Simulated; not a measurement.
# C2BF (SMILES [C-]#C[B]F) (charge −1, doublet): what the fields show

```xyz
4

C    -0.7581    0.6325   -0.5361
C    -0.7802    0.9715   -1.7543
B    -0.8590    0.3793    0.8976
F    -0.2221   -0.5466    1.6560
```

Geometry: PBE0-D3(BJ)/def2-SVPD.

Level of theory: isolated molecule in a Gaussian basis; Kohn-Sham density functional theory, functional PBE0.

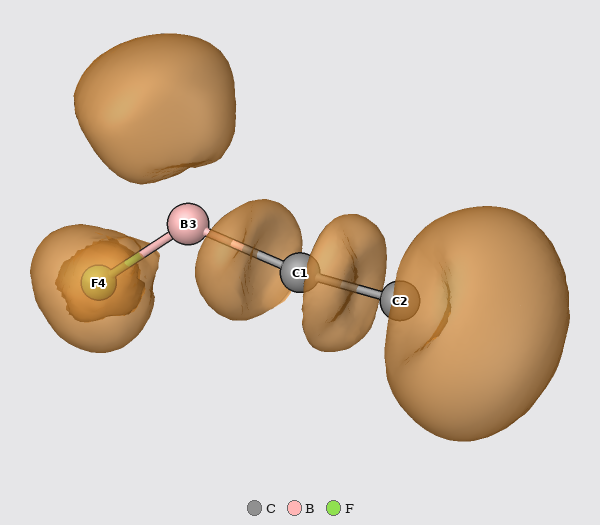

Figure 1. Isosurface of the electron localisation function at 0.8 (orange), seen at a tilt. Only the valence region is drawn (cores and ρ < 0.01 e/Å³ removed).

Where are the electrons localised?

The surface consists of one region between bonded B–C atoms (shared pairs), one region between bonded C–C atoms (shared pairs), one region on F in which the atom's valence shell and bonds are merged, one lobe on B, pointing away from the bonds (non-bonding electrons) and one lobe on C, pointing away from the bonds (non-bonding electrons). Profiles from the grid: C–C (1.26 Å): the ELF peaks at about 0.90 between the atoms (a multiple bond). B–F (1.36 Å): the ELF peaks at about 0.85 between the atoms: a shared but strongly polarised pair.

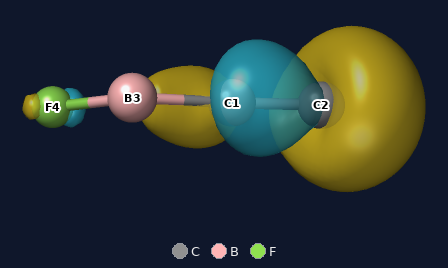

Figure 2. The HOMO (β) at ±0.15 Å⁻³ᐟ² (yellow and cyan are the two phases), seen from one side.

What is the character of this orbital?

It lies mainly on C2 (about 70 %) and C1 (about 25 %); it is symmetric in the molecular plane (an in-plane orbital: σ, lone-pair or in-plane π type). Its energy is −2.04 eV.

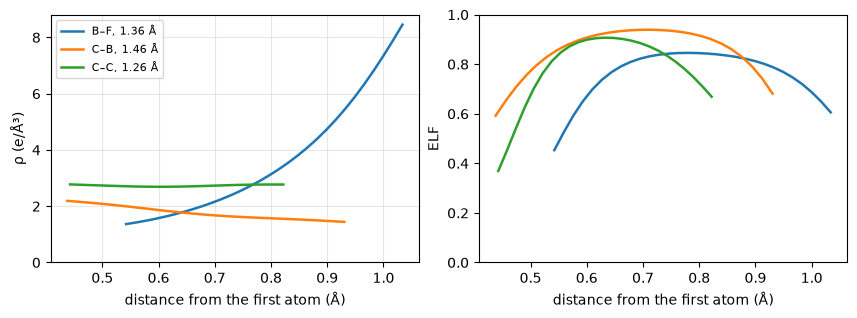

Figure 3. Total electron density and ELF along straight lines between neighbouring atoms. The curves leave out the atomic cores.

Compare the contacts.

B–F (1.36 Å): the density is about 2 e/Å³ at the midpoint; the ELF peaks at about 0.85 between the atoms: a shared but strongly polarised pair.
C–B (1.46 Å): ρ is about 1.6 e/Å³ halfway; the ELF peaks at about 0.95 between the atoms, as expected for localised, covalent bonding.
C–C (1.26 Å): ρ at the midpoint is about 2.7 e/Å³; the ELF peaks at about 0.90 between the atoms; a multiple bond.

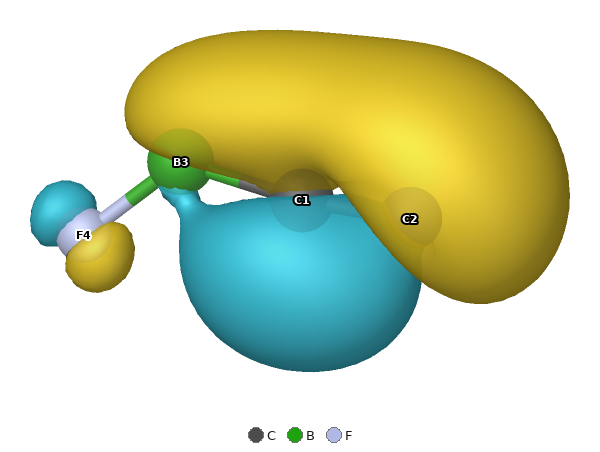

Figure 4. The HOMO−1 (β) at ±0.08 Å⁻³ᐟ² (yellow and cyan are the two phases), seen at a tilt.

What is the character of this orbital?

By Hirshfeld shares it lies mainly on C2 (about 50 %), C1 (about 40 %) and B3 (about 10 %); it is symmetric in the molecular plane (an in-plane orbital: σ, lone-pair or in-plane π type). Its energy is −2.25 eV.

The run behind this (4 atoms in its input) took 12 s of wall time on one thread of AMD EPYC (Zen 3). The command was `dft run input.yaml --threads 1 --pin off --max-ram 2610MiB --events-out events.jsonl --progress --plain --runs-dir runs`. The host was shared, and the program was a development build.
